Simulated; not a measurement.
# Relaxation around Li on the Ca site in CaO

Li on the Ca site in CaO, a crystal with space group Fm3̄m: charge state −1, in a supercell of 64 atoms. The atoms were relaxed with PBE.

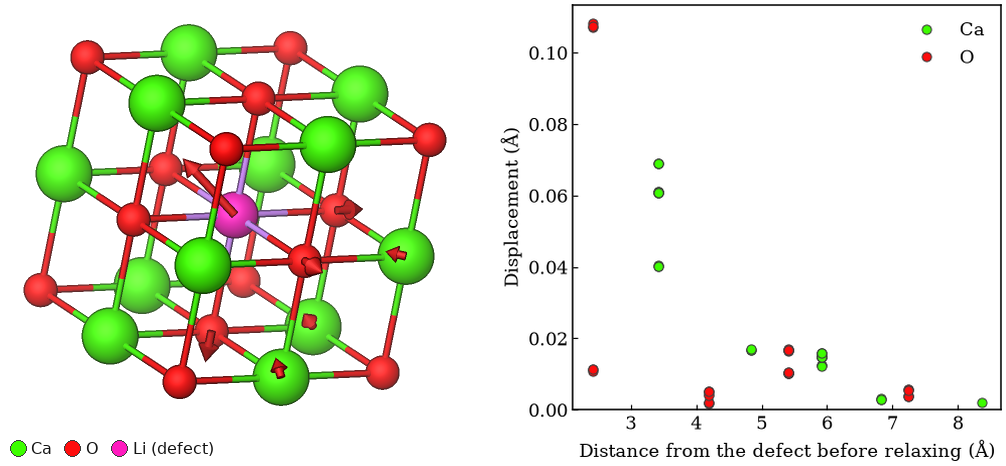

Left: the surroundings of the defect before relaxing, with arrows 6 times as long as the displacements. Right: how far each other atom moves.

The nearest neighbours of the Li atom are six O. Some of them move toward it and others away: O from 2.42 Å to 2.28–2.68 Å. Li itself leaves the site's centre by 0.25 Å. The largest displacement of another atom is 0.11 Å; beyond 4.8 Å, half the shortest distance between a defect and its periodic image, no atom moves by more than 0.02 Å.

Run time: 67 s on 4 threads of Arm Neoverse V2, shared host (relaxation of atoms, PBE, LiCa31O32, 64 atoms, charge -1, k-mesh 1×1×1, cutoff 420 eV).
